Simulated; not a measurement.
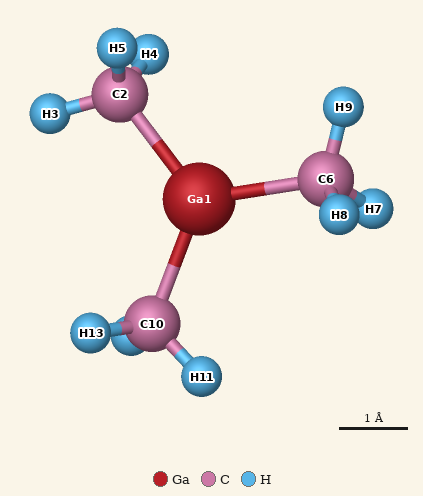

Figure 1. The input geometry of run A (ball-and-stick view, seen at a tilt; atoms are numbered from 1 in the order of the input). Sticks mark near contacts.

# C3H9Ga: a changed input and its effect

System: C3H9Ga.
Method of run A: RKS PBE-D4/def2-TZVP.

The geometry comes from this level: r2SCAN-D4/def2-SVP. Text and figures count atoms from 1; the logs count them from 0 in places.

**The input, run A**
```yaml
crystal:
  periodic: [false, false, false]
  atoms:
    - {symbol: Ga, position_ang: [-0.000272, 0.000534, -0.008898]}
    - {symbol: C, position_ang: [1.971665, -0.023314, -0.015360]}
    - {symbol: H, position_ang: [2.399266, -1.036394, -0.062429]}
    - {symbol: H, position_ang: [2.356395, 0.469663, 0.894391]}
    - {symbol: H, position_ang: [2.360203, 0.558221, -0.868837]}
    - {symbol: C, position_ang: [-0.966984, 1.719523, -0.005724]}
    - {symbol: H, position_ang: [-1.567584, 1.810931, 0.916085]}
    - {symbol: H, position_ang: [-1.682278, 1.760844, -0.844889]}
    - {symbol: H, position_ang: [-0.304591, 2.596053, -0.070584]}
    - {symbol: C, position_ang: [-1.004913, -1.696286, 0.011087]}
    - {symbol: H, position_ang: [-2.096642, -1.560588, -0.019500]}
    - {symbol: H, position_ang: [-0.755119, -2.271961, 0.919286]}
    - {symbol: H, position_ang: [-0.709156, -2.327218, -0.844629]}
basis:
  gaussian: {orbitals: def2-TZVP, initial_orbitals: start.molden}
hamiltonian: {xc: pbe, dispersion: d4}
scf: {omitted_lower_state_checks: [starts]}
output: {orbitals: {seedname: orbitals}}
```

Launched with:
```bash
dft run in.yaml --threads 4 --pin off --events-out ev --progress --plain --max-ram 3916MiB
```

Hardware: 4 threads of Arm Neoverse V2, 23 GiB of memory available, shared host.

**Output (run A)**
```
Functional definition: PBE
  parameter kappa = 0.804
  parameter beta = 0.06672455060314922
  exchange = pbe_x(kappa = kappa, mu = beta*pi^2/3)
  correlation = pbe_c(beta = beta)
these checks for a lower state are left out or cut short: starts
1304 factors; their error is unknown
mean field evaluation 1: about -55624.5167 eV, gradient 1.0e1 eV
mean field evaluation 2: about -55624.6310 eV, gradient 1.2e-1 eV
mean field evaluation 4: about -55624.5937 eV, gradient 2.7e-4 eV
mean field -55624.59367695 eV, -2044.1661139240 hartree, gradient 9.8e-6 eV, S^2 0.000000; 0 other end points of the search recorded, 0 dependent functions left out
reference -55624.59372414 eV, -2044.1661156583 hartree; 29, 29 occupied and 166, 166 virtual orbitals, 1304 factors
Total energy: -55624.81693071 eV, -2044.1743183484 hartree
Checks for a lower state left out: starts
```

For run B the input was changed thus:
```diff
-hamiltonian: {xc: pbe, dispersion: d4}
+hamiltonian: {xc: pbe0, dispersion: d4}
```

How does run B compare with run A?

The total energies belong to different models, so their difference says nothing on which is more stable or more accurate. The HOMO goes from −6.22 to −7.44 eV. The LUMO goes from −1.32 to −0.49 eV.

**Output (run B)**
```
Functional definition: PBE0
  parameter a = 0.25
  parameter kappa = 0.804
  parameter beta = 0.06672455060314922
  exchange = (1 - a)*pbe_x(kappa = kappa, mu = beta*pi^2/3) + a*exact_x
  correlation = pbe_c(beta = beta)
these checks for a lower state are left out or cut short: starts
1349 factors; their error is unknown
mean field evaluation 1: about -55624.2266 eV, gradient 1.2e2 eV
mean field evaluation 2: about -55626.2038 eV, gradient 2.6e0 eV
mean field evaluation 4: about -55626.3983 eV, gradient 3.6e-1 eV
mean field evaluation 8: about -55626.3985 eV, gradient 1.0e-5 eV
mean field -55626.39846579 eV, -2044.2324386907 hartree, gradient 1.0e-5 eV, S^2 0.000000; 0 other end points of the search recorded, 0 dependent functions left out
reference -55626.39850035 eV, -2044.2324399608 hartree; 29, 29 occupied and 166, 166 virtual orbitals, 1349 factors
Total energy: -55626.58846591 eV, -2044.2394210662 hartree
Checks for a lower state left out: starts
```

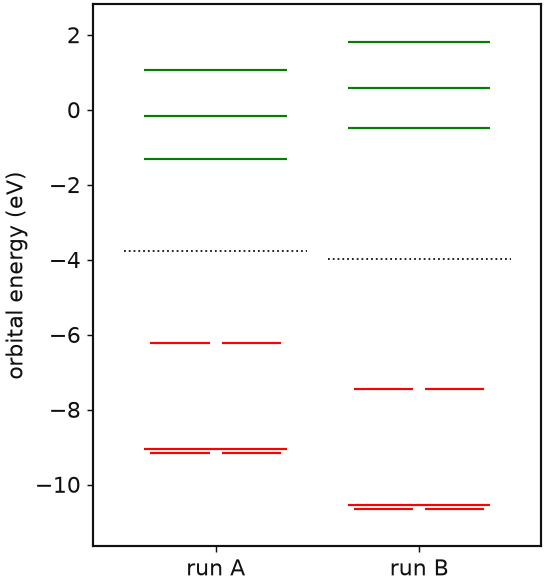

Figure 2. The five highest filled and three lowest empty orbital energies of the two runs; the dotted lines part filled from empty levels. The HOMO–LUMO gap is 4.91 eV in run A and 6.95 eV in run B.

**The two runs side by side**

| quantity | run A | run B |
| --- | --- | --- |
| outcome | converged | converged |
| total energy (hartree) | −2044.174318 | −2044.239421 |
| HOMO (eV) | −6.22 | −7.44 |
| LUMO (eV) | −1.32 | −0.49 |
| basis functions | 195 | 195 |
| wall time (shared host) | 1.6 s | 2.4 s |
